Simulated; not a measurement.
# Y on Mo(110): the work function

The potential energy of an electron, averaged over planes parallel to the surface, for a clean slab of Mo(110) and one with Y on its upper face (PBE). Zero is each slab's Fermi level.

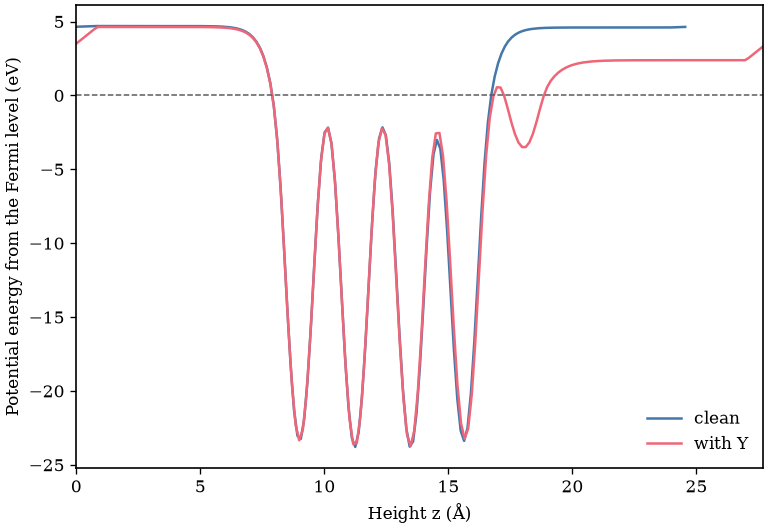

There is one Y atom to 28.1 Å² of surface. Y lowers the work function of the covered face from 4.60 to 2.38 eV; the bare lower face of the same slab stays at 4.63 eV. A drop means that the layer carries a dipole with its positive end outwards, of 0.34 e Å for each adsorbate. The slopes at the cell's edges are the counter-step of the dipole correction.

Unless a measurement is named, the values are calculated.

Run times and hardware (PBE, cutoff 420 eV), all on 4 threads of Arm Neoverse V2, shared host:

| run | formula | atoms | k-mesh | wall time |
| --- | --- | --- | --- | --- |
| relaxation of atoms | Mo | 4 | 12×12×1 | 20 s |
| relaxation of atoms and DOS | YMo16 | 17 | 6×6×1 | 6.2 min |
